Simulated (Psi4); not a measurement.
## C2H4Si: energy and gradient calculation

System: C2H4Si, SMILES C#C[SiH3].
Method: HF/cc-pVDZ, RHF (Psi4 1.11).

The geometry comes from this level: PBE0-D4/def2-TZVP.

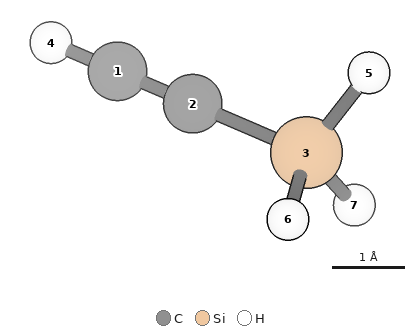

**Figure 1.** The structure as given in the input (ball-and-stick view, seen at a tilt; atoms are numbered from 1 in the order of the input). Bond lengths as drawn: C–C 1.21 Å, C–H 1.07 Å, C–Si 1.82 Å and H–Si 1.48 Å.

### Input (calc.py)
```python
import psi4

psi4.set_memory('1600 MB')
psi4.set_num_threads(1)
psi4.core.set_output_file('output.dat', False)

m = psi4.geometry("""
C     -0.580700    -1.871400     0.172200
C     -0.218500    -0.726500     0.062400
Si     0.329800     1.004300    -0.103800
H     -0.901000    -2.883500     0.269300
H     -0.094500     1.528300    -1.425000
H     -0.281700     1.818100     0.974900
H      1.807900     1.062900     0.004400
units angstrom
symmetry c1
""")

psi4.set_options({
    'basis': 'cc-pVDZ',
    'reference': 'rhf',
    'scf_type': 'df',
    'guess': 'sap',
})

result = psi4.gradient('scf')
print('gradient / Eh bohr^-1')
print(result.np.round(6))
```

Run on 1 thread of Intel Xeon (Granite Rapids), 16 GiB of memory available, shared host.

Launched with:
```bash
python calc.py
```

### Log
```
gradient() will perform analytic gradient computation.

   => Loading Basis Set <=

    Name: CC-PVDZ
    Role: ORBITAL
    Keyword: BASIS

         ---------------------------------------------------------
                                   SCF
                              RHF Reference
                        1 Threads,   1525 MiB Core
         ---------------------------------------------------------

  ==> Geometry <==

    Molecular point group: c1
    Full point group: C1

    Geometry (in Angstrom), charge = 0, multiplicity = 1:

       Center              X                  Y                   Z               Mass
    ------------   -----------------  -----------------  -----------------  -----------------
         C           -0.583757463625    -1.843907016579     0.176959752734    12.000000000000
         C           -0.221557463625    -0.699007016579     0.067159752734    12.000000000000
         SI           0.326742536375     1.031792983421    -0.099040247266    27.976926534650
         H           -0.904057463625    -2.856007016579     0.274059752734     1.007825032230
         H           -0.097557463625     1.555792983421    -1.420240247266     1.007825032230
         H           -0.284757463625     1.845592983421     0.979659752734     1.007825032230
         H            1.804842536375     1.090392983421     0.009159752734     1.007825032230

  Running in c1 symmetry.

  Rotational constants: A =      2.84532  B =      0.16144  C =      0.16144 [cm^-1]
  Rotational constants: A =  85300.42220  B =   4839.89335  C =   4839.88315 [MHz]
  Nuclear repulsion =   83.047890735857266

  Charge       = 0
  Multiplicity = 1
  Electrons    = 30
  Nalpha       = 15
  Nbeta        = 15

  ==> Algorithm <==

  SCF Algorithm Type is DF.
  DIIS enabled.
  MOM disabled.
  Fractional occupation disabled.
  Guess Type is SAP.
  Energy threshold   = 1.00e-08
  Density threshold  = 1.00e-08
  Integral threshold = 1.00e-12

  ==> Primary Basis <==

  Basis Set: CC-PVDZ
    Blend: CC-PVDZ
    Number of shells: 32
    Number of basis functions: 66
    Number of Cartesian functions: 69
    Spherical Harmonics?: true
    Max angular momentum: 2

   => Loading Basis Set <=

    Name: (CC-PVDZ AUX)
    Role: JKFIT
    Keyword: DF_BASIS_SCF

  ==> Integral Setup <==

  DFHelper Memory: AOs need 0.013 GiB; user supplied 1.118 GiB.
  SCF_SUBTYPE=INCORE selected. In-core MEM_DF algorithm will be used.
  Using in-core AOs.

  ==> MemDFJK: Density-Fitted J/K Matrices <==

    J tasked:                   Yes
    K tasked:                   Yes
    wK tasked:                   No
    Memory [MiB]:              1144
    Algorithm:                 Core
    Schwarz Cutoff:           1E-12
    Mask sparsity (%):       0.3673
    Fitting Condition:        1E-10

   => Auxiliary Basis Set <=

  Basis Set: (CC-PVDZ AUX)
    Blend: CC-PVDZ-JKFIT
    Number of shells: 120
    Number of basis functions: 344
    Number of Cartesian functions: 392
    Spherical Harmonics?: true
    Max angular momentum: 3

  Minimum eigenvalue in the overlap matrix is 6.7891589774E-04.
  Reciprocal condition number of the overlap matrix is 1.6594718924E-04.
    Using symmetric orthogonalization.

  ==> Pre-Iterations <==

  ==> SAP guess <==

   => Molecular Quadrature <=

    Radial Scheme          =       TREUTLER
    Pruning Scheme         =           NONE
    Nuclear Scheme         =       TREUTLER

    Blocking Scheme        =         OCTREE
    BS radius alpha        =              1
    Pruning alpha          =              1
    Radial Points          =             75
    Spherical Points       =            302
    Total Points           =         151826
    Total Blocks           =           1195
    Max Points             =            256
    Max Functions          =             66
    Weights Tolerance      =       1.00E-15

   -------------------------------------------------------
    Irrep   Nso     Nmo     Nalpha   Nbeta   Ndocc  Nsocc
   -------------------------------------------------------
     A         66      66      15      15      15       0
   -------------------------------------------------------
    Total      66      66      15      15      15       0
   -------------------------------------------------------

  ==> Iterations <==

                           Total Energy        Delta E     RMS |[F,P]|

   @DF-RHF iter   1:  -366.25085296821533   -3.66251e+02   1.46417e-02 ADIIS/DIIS
   @DF-RHF iter   2:  -366.80756404430934   -5.56711e-01   7.01250e-03 ADIIS/DIIS
   @DF-RHF iter   3:  -366.92683008402747   -1.19266e-01   1.94734e-03 ADIIS/DIIS
   @DF-RHF iter   4:  -366.93479722521135   -7.96714e-03   5.21460e-04 ADIIS/DIIS
   @DF-RHF iter   5:  -366.93550522038959   -7.07995e-04   6.70256e-05 DIIS
   @DF-RHF iter   6:  -366.93553001326450   -2.47929e-05   1.60733e-05 DIIS
   @DF-RHF iter   7:  -366.93553129277848   -1.27951e-06   2.75837e-06 DIIS
   @DF-RHF iter   8:  -366.93553132884517   -3.60667e-08   4.90719e-07 DIIS
   @DF-RHF iter   9:  -366.93553132963854   -7.93364e-10   8.00417e-08 DIIS
   @DF-RHF iter  10:  -366.93553132966110   -2.25668e-11   1.19652e-08 DIIS
   @DF-RHF iter  11:  -366.93553132966156   -4.54747e-13   1.12939e-09 DIIS
  Energy and wave function converged.

  ==> Post-Iterations <==

    Orbital Energies [Eh]
    ---------------------

    Doubly Occupied:

       1A    -68.799220     2A    -11.252034     3A    -11.226551
       4A     -6.147729     5A     -4.254321     6A     -4.253707
       7A     -4.253707     8A     -1.028661     9A     -0.782572
      10A     -0.712279    11A     -0.555251    12A     -0.498861
      13A     -0.498840    14A     -0.401156    15A     -0.401153

    Virtual:

      16A      0.141413    17A      0.141420    18A      0.161701
      19A      0.200904    20A      0.238622    21A      0.244032
      22A      0.244050    23A      0.396033    24A      0.411731
      25A      0.411740    26A      0.503532    27A      0.536778
      28A      0.571669    29A      0.571678    30A      0.609399
      31A      0.609408    32A      0.692972    33A      0.728132
      34A      0.728133    35A      0.866666    36A      0.896922
      37A      0.896931    38A      0.928268    39A      1.089750
      40A      1.102863    41A      1.102916    42A      1.192714
      43A      1.270603    44A      1.270607    45A      1.355734
      46A      1.355739    47A      1.394175    48A      1.479627
      49A      1.510947    50A      1.626512    51A      1.626560
      52A      1.674416    53A      1.674461    54A      1.817508
      55A      1.845529    56A      1.845546    57A      1.989280
      58A      1.989310    59A      2.131613    60A      2.273617
      61A      2.273678    62A      2.286668    63A      2.541630
      64A      2.541665    65A      2.804367    66A      3.470728

    Final Occupation by Irrep:
              A
    DOCC [    15 ]
    NA   [    15 ]
    NB   [    15 ]

  @DF-RHF Final Energy:  -366.93553132966156

   => Energetics <=

    Nuclear Repulsion Energy =             83.0478907358572656
    One-Electron Energy =                -669.8347584654407001
    Two-Electron Energy =                 219.8513363999218768
    Total Energy =                       -366.9355313296616146

Computation Completed

Properties will be evaluated at   0.000000,   0.000000,   0.000000 [a0]

Properties computed using the SCF density matrix

 Multipole Moments:

 ------------------------------------------------------------------------------------
     Multipole            Electronic (a.u.)      Nuclear  (a.u.)        Total (a.u.)
 ------------------------------------------------------------------------------------

 L = 1.  Multiply by 2.5417464519 to convert [e a0] to [Debye]
 Dipole X            :         -0.5504455            0.4931733           -0.0572721
 Dipole Y            :         -1.7375074            1.5559807           -0.1815268
 Dipole Z            :          0.1671703           -0.1496803            0.0174900
 Magnitude           :                                                    0.1911491

 ------------------------------------------------------------------------------------

	total time  =          1 seconds =       0.02 minutes

         ------------------------------------------------------------
                                   SCF GRAD
         ------------------------------------------------------------

  ==> Geometry <==

    Molecular point group: c1
    Full point group: C1

    Geometry (in Angstrom), charge = 0, multiplicity = 1:

       Center              X                  Y                   Z               Mass
    ------------   -----------------  -----------------  -----------------  -----------------
         C           -0.583757463625    -1.843907016579     0.176959752734    12.000000000000
         C           -0.221557463625    -0.699007016579     0.067159752734    12.000000000000
         SI           0.326742536375     1.031792983421    -0.099040247266    27.976926534650
         H           -0.904057463625    -2.856007016579     0.274059752734     1.007825032230
         H           -0.097557463625     1.555792983421    -1.420240247266     1.007825032230
         H           -0.284757463625     1.845592983421     0.979659752734     1.007825032230
         H            1.804842536375     1.090392983421     0.009159752734     1.007825032230

  Nuclear repulsion =   83.047890735857266

  ==> Basis Set <==

  Basis Set: CC-PVDZ
    Blend: CC-PVDZ
    Number of shells: 32
    Number of basis functions: 66
    Number of Cartesian functions: 69
    Spherical Harmonics?: true
    Max angular momentum: 2

  ==> DFJKGrad: Density-Fitted SCF Gradients <==

    Gradient:                    1
    J tasked:                  Yes
    K tasked:                  Yes
    wK tasked:                  No
    Integrals threads:           1
    Memory [MiB]:             1144
    Schwarz Cutoff:          1E-12
    Fitting Condition:       1E-10

   => Auxiliary Basis Set <=

  Basis Set: (CC-PVDZ AUX)
    Blend: CC-PVDZ-JKFIT
    Number of shells: 120
    Number of basis functions: 344
    Number of Cartesian functions: 392
    Spherical Harmonics?: true
    Max angular momentum: 3

  -Total Gradient:
     Atom            X                  Y                   Z
    ------   -----------------  -----------------  -----------------
       1       -0.004289272144    -0.013592878851     0.001300130577
       2        0.008687730658     0.027498825569    -0.002635928627
       3       -0.004027993107    -0.012761031796     0.001267296665
       4       -0.000224712428    -0.000707011420     0.000068403252
       5       -0.000062596088    -0.000135644944    -0.000024860391
       6       -0.000049773672    -0.000151524060     0.000011073388
       7       -0.000033383218    -0.000150734497     0.000013885136

	total time  =          0 seconds =       0.00 minutes
```

### Standard output
```
gradient / Eh bohr^-1
[[-4.2890e-03 -1.3593e-02  1.3000e-03]
 [ 8.6880e-03  2.7499e-02 -2.6360e-03]
 [-4.0280e-03 -1.2761e-02  1.2670e-03]
 [-2.2500e-04 -7.0700e-04  6.8000e-05]
 [-6.3000e-05 -1.3600e-04 -2.5000e-05]
 [-5.0000e-05 -1.5200e-04  1.1000e-05]
 [-3.3000e-05 -1.5100e-04  1.4000e-05]]
```

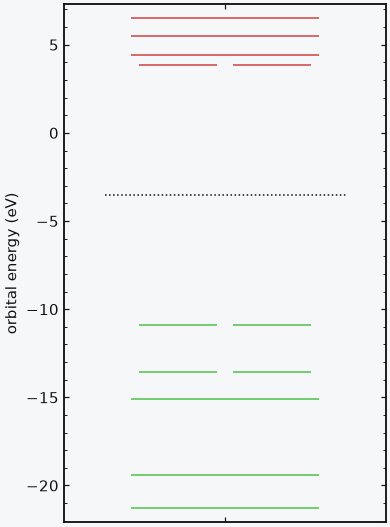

**Figure 2.** Orbital energies near the frontier; the dotted line parts filled from empty levels, and levels within 0.02 eV of each other stand side by side. Highest filled −10.92 eV, lowest empty 3.85 eV, 14.77 eV apart.

### Summary

- outcome: converged
- total energy: −366.935531 hartree
- basis functions: 66
- largest force: 1.489 eV/Å
- HOMO: −10.92 eV
- LUMO: 3.85 eV
- dipole moment: 0.49 D
- wall time: 2 s
- peak memory: 0.25 GiB
